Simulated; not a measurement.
**How methods differ on CH2BF (SMILES B[C]F)**

The species is CH2BF (5 atoms), meant as a triplet with charge 0. As SMILES, `B[C]F`. Geometry: relaxed at GFN2-xTB.

```xyz
5

B    -0.5056   -0.2501   -0.1209
C     0.8999    0.1798   -0.2454
F     1.7161    0.8967    0.4901
H    -0.9948   -0.9049   -0.9535
H    -1.1156    0.0785    0.8297
```

Each level gives the energy change with the B1–H4 bond stretched from 1.167 to 2.333 Å (eV). The values are calculated.

```
           level                    kind  program  value (eV)  less FCI/STO-3G  CPU time (all runs)
      UHF/STO-3G            Hartree–Fock  unnamed        4.90            +0.25               0.34 s
   USVWN5/STO-3G                     LDA  unnamed        5.30            +0.65                  2 s
    UBLYP/STO-3G                     GGA  unnamed        4.93            +0.28                3.7 s
   UB3LYP/STO-3G           global hybrid  unnamed        5.28            +0.63                4.5 s
   UBHLYP/STO-3G           global hybrid  unnamed        5.48            +0.83                4.3 s
U-wB97M-V/STO-3G  range-separated hybrid  unnamed        5.63            +0.98                 24 s
  UB2PLYP/STO-3G           double hybrid  unnamed        5.39            +0.74                4.3 s
      FCI/STO-3G      exact in the basis  unnamed        4.65             0.00              1.9 min
```

FCI/STO-3G is exact within its basis and frozen core, so for wave-function methods in that basis the difference is their error; functionals converge differently with the basis, so for them it is only a difference. The first shape isn't each level's own minimum. The values span 4.65 to 5.63 eV. Spin contamination of the reference (⟨S²⟩ at least 0.1 too high) touches UHF/STO-3G, UBLYP/STO-3G, UB3LYP/STO-3G, UBHLYP/STO-3G, U-wB97M-V/STO-3G, UB2PLYP/STO-3G. All rows use very small basis sets, so none should be taken for the real molecule's value. Times are those of the runs behind each value, whatever else they computed, on shared processors: orders of magnitude only.

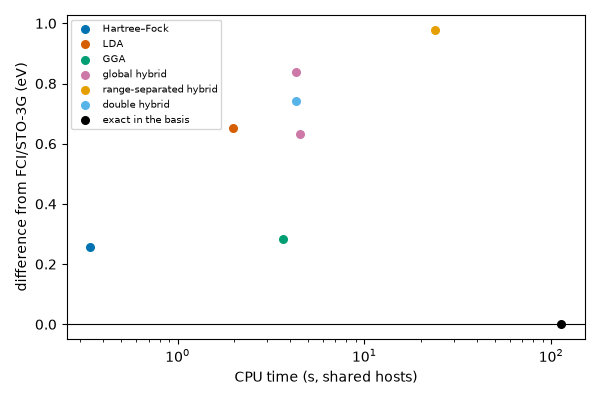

Difference from FCI/STO-3G against processor time, one point a level.

Timing: 16 timed runs behind this (inputs of 5 atoms) took 0.14 to 74 s of wall time each (median 1.9 s), on one thread of AMD EPYC 7R43 (Zen 3). Launch command of the longest: `dft run job.yaml --threads 1 --pin off --max-ram 2610MiB --events-out events.jsonl --progress --plain --runs-dir runs`. The hosts were shared, so the times are rough. The program was a development build.
